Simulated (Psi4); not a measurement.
# ZnHClO (SMILES [OH][Zn][Cl]): HF/aug-cc-pVQZ (density fitting, sweep point 3)

Aim: the energy change on altering one bond length of ZnHClO at HF/aug-cc-pVQZ (density fitting, sweep point 3), from 2 runs. 

Program for the calculation: Psi4 1.11.

## Step 1: The system as given

ZnHClO: 4 atoms, total charge 0, spin state singlet. SMILES: `[OH][Zn][Cl]`. The shape is that of a PBE0-D4/def2-TZVP optimisation.

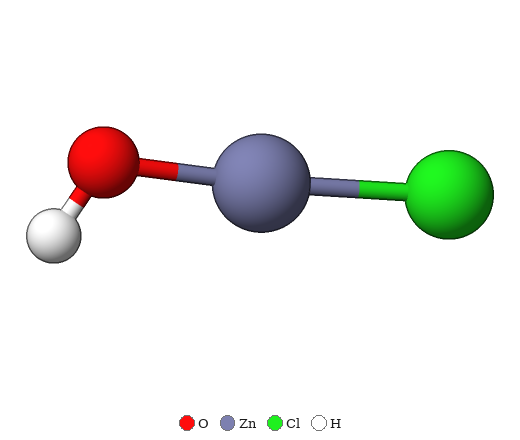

The structure, seen from a chosen angle (oxygen red, zinc blue, chlorine green, hydrogen white).

## Step 2: The energy at HF/aug-cc-pVQZ (density fitting, sweep point 3)

calc.dat

```
memory 1600 MB

molecule {
  0 1
  O     -0.716000     0.885400    -0.620700
  Zn     0.441300    -0.155500     0.214300
  Cl     1.897200    -1.276500     1.196100
  H     -1.567100     0.486300    -0.810000
  units angstrom
  symmetry c1
}

set puream true
set scf_type df

e, wfn = energy('hf/aug-cc-pVQZ', return_wfn=True)
```

On the command line:

```bash
$ psi4 -n 1 calc.dat calc.out
```

calc.out:

```text
[...]
  Running in c1 symmetry.
[...]
  Nuclear repulsion =  233.393095303197157
[...]
  Multiplicity = 1
[...]
  Nalpha       = 28
  Nbeta        = 28
[...]
    Number of basis functions: 350
[...]
   @DF-RHF iter   1: -2310.82816367150281   -2.08684e+00   1.13295e-02 DIIS/ADIIS
[...]
   @DF-RHF iter  11: -2312.93230595800696   -1.19525e-07   3.63253e-07 DIIS
[...]
    Orbital Energies [Eh]
    ---------------------
    Doubly Occupied:
       1A   -353.362728     2A   -104.812283     3A    -44.420713
       4A    -38.987019     5A    -38.986760     6A    -38.981482
       7A    -20.533309     8A    -10.538788     9A     -8.005575
      10A     -8.004580    11A     -8.004573    12A     -5.700062
      13A     -3.906568    14A     -3.906058    15A     -3.904047
      16A     -1.287549    17A     -1.067063    18A     -0.856136
      19A     -0.854699    20A     -0.852772    21A     -0.852764
      22A     -0.840572    23A     -0.627948    24A     -0.510266
      25A     -0.489886    26A     -0.481652    27A     -0.454365
      28A     -0.451753
[...]
  @DF-RHF Final Energy: -2312.93230595800696
   => Energetics <=
    Nuclear Repulsion Energy =            233.3930953031971569
    One-Electron Energy =               -3689.2854591403356608
    Two-Electron Energy =                1142.9600578791314547
    Total Energy =                      -2312.9323059580069639
[...]
 Multipole Moments:
 ------------------------------------------------------------------------------------
     Multipole            Electronic (a.u.)      Nuclear  (a.u.)        Total (a.u.)
 ------------------------------------------------------------------------------------
 L = 1.  Multiply by 2.5417464519 to convert [e a0] to [Debye]
 Dipole X            :          1.6298518           -2.2551886           -0.6253368
 Dipole Y            :         -1.1749430            0.9363147           -0.2386283
 Dipole Z            :          1.0697123           -1.2288012           -0.1590889
 Magnitude           :                                                    0.6879672
[...]
```

It took 24 s on 1 thread of AMD EPYC 9R45 (Zen 5), shared host; peak memory 1.6 GiB.

## Step 3: The distorted shape, same level

calc.in

```
memory 1600 MB

molecule {
  O     -1.007192     1.109609    -0.817068
  Zn     0.150108     0.068709     0.017932
  Cl     1.897200    -1.276500     1.196100
  H     -1.858292     0.710509    -1.006368
  units angstrom
  symmetry c1
}

set basis aug-cc-pVQZ
set puream true
set scf_type df

E = energy("scf")
```

On the command line:

```bash
$ psi4 calc.in calc.out -n 1
```

calc.out:

```text
[...]
  Running in c1 symmetry.
[...]
  Nuclear repulsion =  209.797851419865623
[...]
  Multiplicity = 1
[...]
  Nalpha       = 28
  Nbeta        = 28
[...]
    Number of basis functions: 350
[...]
   @DF-RHF iter   1: -2310.86013821950110   -2.54739e+00   1.12490e-02 ADIIS/DIIS
[...]
   @DF-RHF iter  11: -2312.90808825595877   -1.64566e-07   3.64765e-07 DIIS
[...]
    Orbital Energies [Eh]
    ---------------------
    Doubly Occupied:
       1A   -353.392460     2A   -104.793214     3A    -44.447061
       4A    -39.013848     5A    -39.013593     6A    -39.008500
       7A    -20.551562     8A    -10.516290     9A     -7.982834
      10A     -7.982115    11A     -7.982112    12A     -5.726098
      13A     -3.934091    14A     -3.933578    15A     -3.929284
      16A     -1.304670    17A     -1.019026    18A     -0.880579
      19A     -0.880560    20A     -0.880212    21A     -0.878432
      22A     -0.869692    23A     -0.645326    24A     -0.514696
      25A     -0.495830    26A     -0.451788    27A     -0.424186
      28A     -0.423962
[...]
  @DF-RHF Final Energy: -2312.90808825595877
   => Energetics <=
    Nuclear Repulsion Energy =            209.7978514198656228
    One-Electron Energy =               -3641.6597373371910180
    Two-Electron Energy =                1118.9537976613664796
    Total Energy =                      -2312.9080882559587735
[...]
 Multipole Moments:
 ------------------------------------------------------------------------------------
     Multipole            Electronic (a.u.)      Nuclear  (a.u.)        Total (a.u.)
 ------------------------------------------------------------------------------------
 L = 1.  Multiply by 2.5417464519 to convert [e a0] to [Debye]
 Dipole X            :          1.0587562           -2.1979457           -1.1391894
 Dipole Y            :         -0.7346059            0.8922394            0.1576335
 Dipole Z            :          0.6843662           -1.1901989           -0.5058327
 Magnitude           :                                                    1.2563708
[...]
```

It took 24 s on 1 thread of AMD EPYC 9R45 (Zen 5), shared host; peak memory 1.6 GiB.

## Step 4: Summary of results

Level: HF/aug-cc-pVQZ (density fitting, sweep point 3).

```
                                                           quantity           value
                                          first shape: total energy  -2312.93231 Eh
                                         first shape: dipole moment          1.75 D
                                           first shape: HOMO energy       -12.29 eV
                                           first shape: LUMO energy         0.30 eV
                                         first shape: HOMO–LUMO gap        12.59 eV
                                      distorted shape: total energy  -2312.90809 Eh
                                     distorted shape: dipole moment          3.19 D
                                       distorted shape: HOMO energy       -11.54 eV
                                       distorted shape: LUMO energy        -0.05 eV
                                     distorted shape: HOMO–LUMO gap        11.49 eV
energy change with the Zn2–Cl3 bond stretched from 2.083 to 2.500 Å        0.659 eV
```

**Reading.** With the Zn2–Cl3 bond stretched from 2.083 to 2.500 Å the energy rises by 0.66 eV (15.2 kcal/mol). The first shape isn't relaxed at this level, so the change isn't measured from a minimum.
